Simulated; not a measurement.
BH5O2Si···H2

Input

```
crystal:
  periodic: [false, false, false]
  atoms:
    - { symbol: B, position_ang: [0.094004, 0.451762, -0.288719] }
    - { symbol: H, position_ang: [-0.643189, -0.002093, 1.946983] }
    - { symbol: O, position_ang: [1.267027, -0.175539, -0.584659] }
    - { symbol: H, position_ang: [1.187204, -1.056842, -0.972481] }
    - { symbol: O, position_ang: [-1.125459, -0.109402, -0.527005] }
    - { symbol: H, position_ang: [-1.111322, -0.992008, -0.919876] }
    - { symbol: Si, position_ang: [0.183288, 2.253822, 0.516224] }
    - { symbol: H, position_ang: [1.214883, 2.296171, 1.593973] }
    - { symbol: H, position_ang: [0.558693, 3.294014, -0.491321] }
    - { symbol: H, position_ang: [-1.123605, 2.656205, 1.109804] }
    - { symbol: H, position_ang: [-0.201326, 0.373609, 2.370476] }
basis:
  gaussian: { orbitals: def2-SVP }
hamiltonian:
  xc: cam_b3lyp
relax:
  f_tol: 0.03
  max_steps: 50
output:
  orbitals: {}
```

Launched as:

```sh
dft run input.yaml --threads 4 --pin off --max-ram 5120MiB --backend cpu --events-out ev --progress --plain --runs-dir out
```

The fields are those of the run's last geometry, not of the input's.

Method: RKS CAM-B3LYP/def2-SVP.

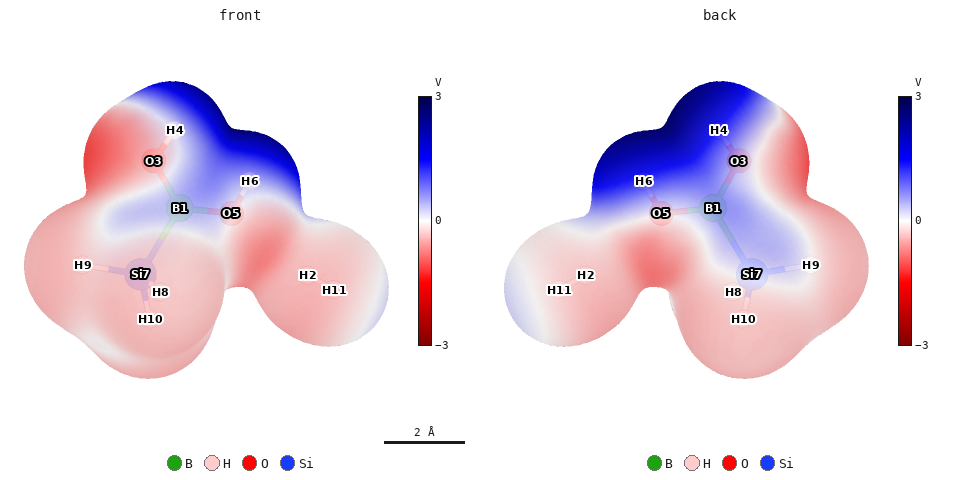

Figure 1. The molecular electrostatic potential painted on the density surface at 0.001 e/bohr³, seen from the front and from behind; red is negative and blue positive.

Question: Where is the surface potential most negative and most positive?

Answer: The most negative region (about −1.1 V) lies over O3, the most positive (about +2.7 V) over H4 and H6. O3 is a likely acceptor of a hydrogen bond.

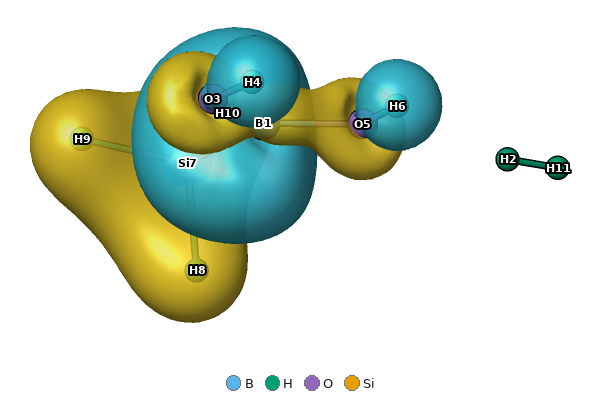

Figure 2. The HOMO at ±0.08 Å⁻³ᐟ² (yellow and cyan are the two phases), seen from one side.

Question: Where does this orbital lie, and at what energy?

Answer: Its weight (Hirshfeld) is mainly on Si7 (about 40 %), B1 (about 30 %) and O3 (about 5 %). Its energy is −9.65 eV.

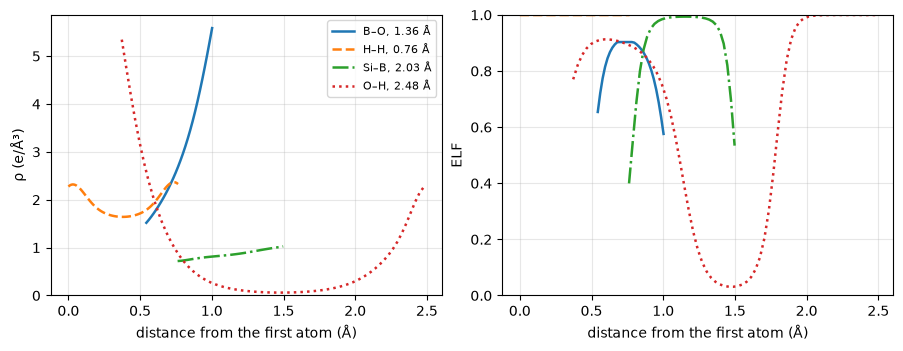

Figure 3. Electron density and electron localisation function along straight lines between neighbouring atoms. The curves leave out the atomic cores.

Question: What can be read from the curves?

Answer: B–O (1.36 Å): ρ is about 2.1 e/Å³ halfway; the ELF peaks at about 0.90 between the atoms; a short, strongly polar bond.
H–H (0.76 Å): ρ is about 1.6 e/Å³ halfway; the ELF peaks at about 1 between the atoms.
Si–B (2.03 Å): ρ at the midpoint is about 0.82 e/Å³; the ELF peaks at about 1 between the atoms; a covalent bond.
O5···H2 (2.48 Å): the density falls to about 0.06 e/Å³ on the way; the ELF dips to about 0.05 between them (a non-bonded, intermolecular contact).

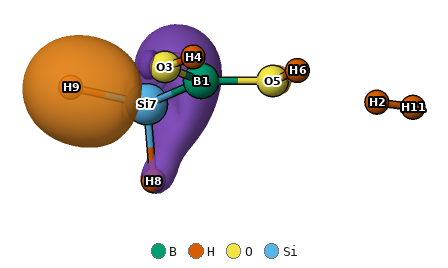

Figure 4. The HOMO−1 at ±0.15 Å⁻³ᐟ² (orange and purple are the two phases), seen from one side.

Question: What is the character of this orbital?

Answer: It lies mainly on Si7 (about 40 %), H9 (about 35 %) and H10 (about 20 %). Its energy is −10.65 eV.

The CAM-B3LYP/def2-SVP relaxation behind this (11 atoms in its input) took 42 s on 4 threads of Arm Neoverse V1, with a peak memory of 0.22 GiB. The host was shared with other jobs. The program was a development build.
